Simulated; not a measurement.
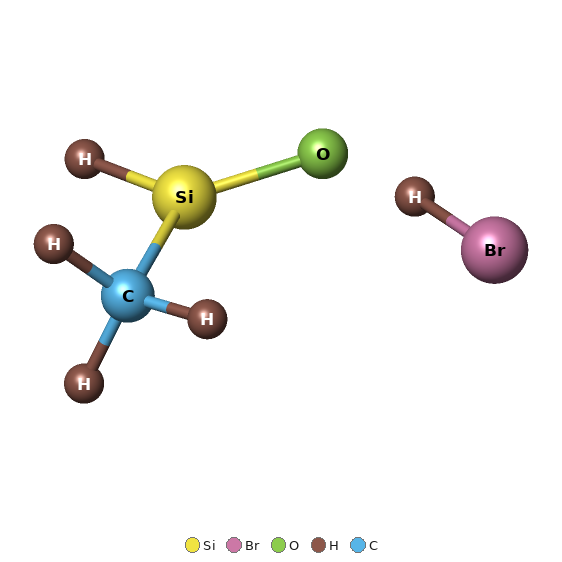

Harmonic vibrations computed with RKS PBE0-D4/def2-TZVP at a stationary point of the same level.

> How many imaginary frequencies does it have?

A minimum: no imaginary frequency, and the lowest mode lies at 62 cm⁻¹.

> List the wavenumbers.

21 modes: 62, 69, 82, 163, 292, 488, 676, 765, 774, 779, 825, 917, 1166, 1273, 1422, 1433, 1524, 2251, 3042, 3122, 3155 cm⁻¹.

Timing: a run of the PBE0-D4/def2-TZVP vibrational analysis behind this (9 atoms in its input) took 1.9 min of wall time on 4 threads of Arm Neoverse V1. The host was shared, and the program was a development build.
